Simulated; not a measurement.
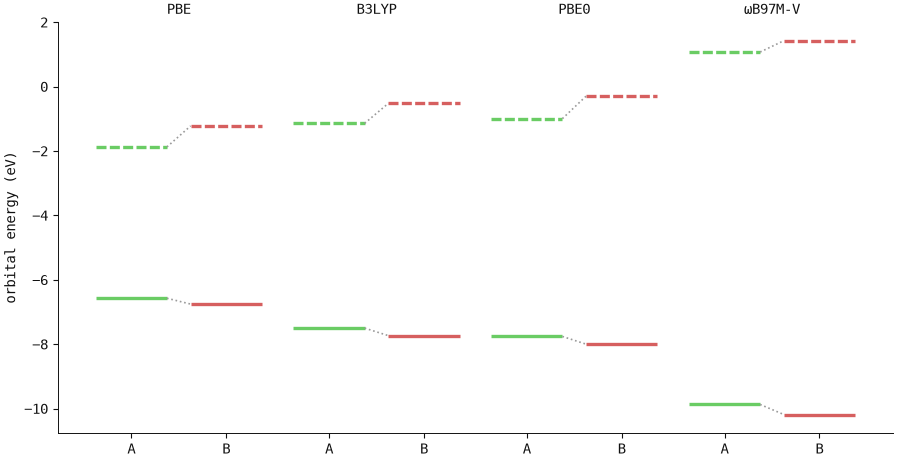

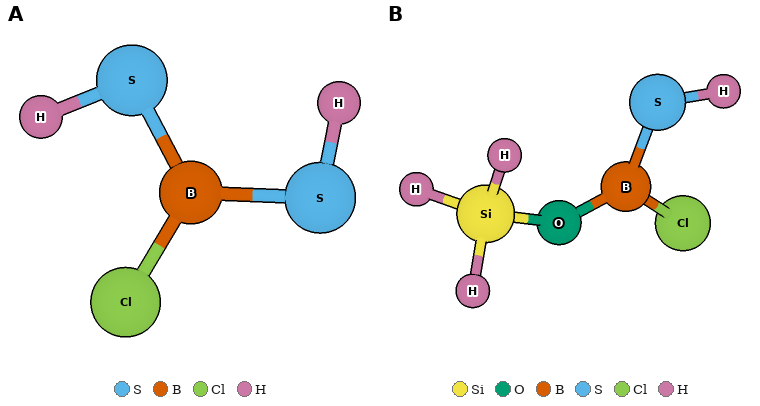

One change: A, BH₂S₂Cl (SMILES SB(S)Cl), becomes B, BSiH₄SOCl (SMILES [SiH3]OB(S)Cl). SH on B is replaced by SiH₃O (bound through O). HOMO (solid) and LUMO (dashed) computed in def2-TZVPP at PBE0-D4/def2-TZVP geometries, both minima by their frequencies, gas phase. Empty levels above zero depend strongly on the basis.

Q: What does the change do to HOMO and LUMO?

A: PBE: the HOMO falls by 0.18 eV, the LUMO rises by 0.65 eV, and the separation goes from 4.70 to 5.53 eV. B3LYP: the HOMO falls by 0.23 eV, the LUMO rises by 0.62 eV, and the separation goes from 6.36 to 7.22 eV. PBE0: the HOMO falls by 0.24 eV, the LUMO rises by 0.70 eV, and the separation goes from 6.76 to 7.70 eV. ωB97M-V: the HOMO falls by 0.31 eV, the LUMO rises by 0.35 eV, and the separation goes from 10.95 to 11.61 eV.

Q: Do the functionals agree on the effect?

A: They agree on the direction for both levels; the HOMO shift lies between −0.31 and −0.18 eV and the LUMO shift between 0.35 and 0.70 eV, while the separations themselves differ by up to 6.2 eV between functionals.

Caveats: one conformer of each flexible molecule.
